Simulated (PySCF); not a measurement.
**One shape, several levels: triplet NO+**

Wanted: a comparison of 4 runs (UHF/STO-3G, UHF/3-21G, UB3LYP/6-31G*, USCS-MP2/aug-cc-pVTZ) of triplet NO+. Input form: a Python script.

The results are computed with PySCF 2.14.0.

2 further runs of the same task are left out: 2 set aside as unsound or not needed. Runs told in other sessions of the task aren't counted.

## (1) The molecule

NO+ has 2 atoms, charge +1, and is taken as a triplet. SMILES of the parent species: `N#[O+]`. The bond length is the one measured for the parent species. That shape belongs to the parent species and isn't relaxed for this state.

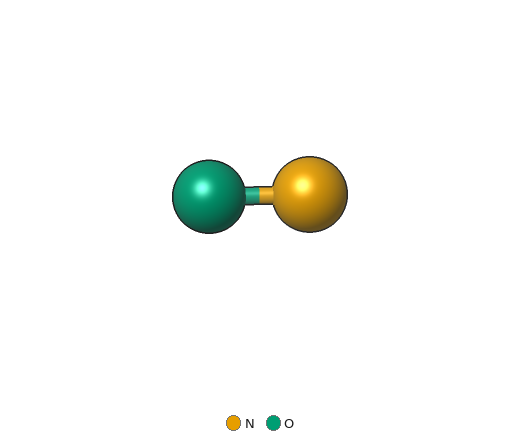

The structure, seen from a chosen angle (nitrogen amber, oxygen teal).

## (2) The energy at UHF/STO-3G (run 1)

File run.py:

```python
from pyscf import gto

mol = gto.M(
    atom='N 0.000000 0.000000 0.000000; O 0.000000 0.000000 1.063220',
    verbose=3,
    basis='sto-3g',
    max_memory=1860,
    charge=1,
    spin=2,
)

mf = mol.UHF()
mf.conv_tol = 1e-10
mf.kernel()
if not mf.converged:
    mf = mf.newton().run(mf.mo_coeff, mf.mo_occ)

e_tot = mf.e_tot
print('E(%s) = %.9f' % ('HF', e_tot))
```

Command:

```bash
$ OMP_NUM_THREADS=1 python run.py
```

What it wrote:

```text
WARN: HOMO 0.0809002385004501 >= LUMO -0.437296634291768

converged SCF energy = -126.958204815908  <S^2> = 2.2081603  2S+1 = 3.1357043
E(HF) = -126.958204816
```

It took 1 s on 1 thread of Arm Neoverse N1, shared host; peak memory 0.12 GiB.

## (3) A single-point energy at UHF/3-21G (run 2)

File geometry.xyz:

```xyz
2

N      0.000000     0.000000     0.000000
O      0.000000     0.000000     1.063220
```

File job.py:

```python
from pyscf import gto, scf

molecule = gto.Mole()
molecule.atom = 'geometry.xyz'
molecule.spin = 2
molecule.verbose = 3
molecule.charge = 1
molecule.max_memory = 1860
molecule.basis = '3-21g'
molecule.build()

mf = scf.UHF(molecule)
mf.conv_tol = 1e-10
mf.kernel()
if not mf.converged:
    mf = mf.newton().run(mf.mo_coeff, mf.mo_occ)

energy = mf.e_tot
print('E = %.10f Eh' % energy)
```

Command:

```bash
$ OMP_NUM_THREADS=1 python job.py
```

What it wrote:

```text
WARN: HOMO 0.00441535838170767 >= LUMO -0.486425035940201

converged SCF energy = -127.912190187088  <S^2> = 2.2538714  2S+1 = 3.1647252
E = -127.9121901871 Eh
```

Run time: 0.84 s. Hardware: 1 thread of Arm Neoverse N1, shared host; peak memory 0.1 GiB.

## (4) The energy at UB3LYP/6-31G(d) (spherical functions) (run 3)

File calc.py:

```python
from pyscf import gto, dft

molecule = gto.M(
    atom=[
    ('N', (0.000000, 0.000000, 0.000000)),
    ('O', (0.000000, 0.000000, 1.063220)),
],
    max_memory=1860,
    charge=1,
    basis='6-31g*',
    spin=2,
    verbose=3,
)

mf = dft.UKS(molecule, xc='b3lyp')
mf.grids.level = 5
mf.conv_tol = 1e-10
mf.kernel()
if not mf.converged:
    mf = mf.newton().run(mf.mo_coeff, mf.mo_occ)

etot = mf.e_tot
print(f'total energy: {etot:.8f} hartree')
```

Command:

```bash
$ OMP_NUM_THREADS=1 python calc.py
```

What it wrote:

```text
WARN: HOMO -0.101140161786837 >= LUMO -0.463947143791287

WARN: HOMO -0.668732120814668 >= LUMO -0.863769376660999

WARN: HOMO -0.680260435137665 >= LUMO -0.82806245917735

WARN: HOMO -0.626417935562778 >= LUMO -0.772671506078728

WARN: HOMO -0.631633571557979 >= LUMO -0.769919834380008

WARN: HOMO -0.631758896847911 >= LUMO -0.768535436856153

WARN: HOMO -0.631787152315535 >= LUMO -0.768232643979299

WARN: HOMO -0.631685397870632 >= LUMO -0.76811111924868

WARN: HOMO -0.631693183802635 >= LUMO -0.768125181821531

WARN: HOMO -0.63169213807175 >= LUMO -0.768115546534885

WARN: HOMO -0.631692067727064 >= LUMO -0.76811606675188

WARN: HOMO -0.631692104207545 >= LUMO -0.768116415729086

converged SCF energy = -129.247523840639  <S^2> = 2.0088164  2S+1 = 3.0058719
total energy: -129.24752384 hartree
```

It took 4.8 s on 1 thread of Arm Neoverse N1, shared host; peak memory 0.2 GiB.

## (5) A single-point energy at USCS-MP2/aug-cc-pVTZ (run 4)

File job.py:

```python
from pyscf import gto, scf, mp

mol = gto.M(
    atom='N 0.000000 0.000000 0.000000; O 0.000000 0.000000 1.063220',
    verbose=3,
    basis='aug-cc-pvtz',
    charge=1,
    spin=2,
    max_memory=1860,
)

hf = scf.UHF(mol)
hf.conv_tol = 1e-10
hf.kernel()
if not hf.converged:
    hf = hf.newton().run(hf.mo_coeff, hf.mo_occ)

pt = mp.MP2(hf, frozen=2).run()
etot = hf.e_tot + 1.2 * pt.e_corr_os + pt.e_corr_ss / 3
print('E(%s) = %.9f' % ('SCS-MP2', etot))
```

Command:

```bash
$ OMP_NUM_THREADS=1 python job.py
```

What it wrote:

```text
WARN: HOMO -0.0213972039127846 >= LUMO -0.49993630015237

converged SCF energy = -128.723837936952  <S^2> = 2.231424  2S+1 = 3.1505073
E(UMP2) = -129.047528537067  E_corr = -0.323690600114797
E(SCS-UMP2) = -129.033958110699  E_corr = -0.310120173746931
E(SCS-MP2) = -129.033958111
```

Run time: 4.5 s. Hardware: 1 thread of Arm Neoverse N1, shared host; peak memory 0.2 GiB.

## (6) The series

```tsv
run	level	integration grid	frozen core orbitals	energy (Eh)	HOMO energy (eV)	LUMO energy (eV)	⟨S²⟩	wall time
1	UHF/STO-3G	–	–	-126.958205	-23.31	-13.18	2.208	1 s
2	UHF/3-21G	–	–	-127.912190	-23.55	-13.38	2.254	0.84 s
3	UB3LYP/6-31G* (spherical functions)	5	–	-129.247524	-17.19	–	2.009	4.8 s
4	USCS-MP2/aug-cc-pVTZ	–	2	-129.033958	-23.04	-13.11	2.231	4.5 s
```

## (7) Summary of results

| quantity | value |
| --- | --- |
| run 4: total energy | -129.03396 Eh |
| run 4: HOMO energy (Hartree–Fock orbitals) (highest over α and β) | -23.04 eV |
| run 4: LUMO energy (Hartree–Fock orbitals) (lowest over α and β) | -13.11 eV |
| run 4: correlation energy (2 core orbitals frozen) | -310.1 mEh |
| run 4: ⟨S²⟩ of the reference determinant | 2.231 |

What this shows: In run 1 the basis is minimal, so the values are rough. Spin contamination of the reference: run 2 ⟨S²⟩ = 2.25, run 4 ⟨S²⟩ = 2.23, run 1 ⟨S²⟩ = 2.21. All runs together took 11 s, the longest 4.8 s.
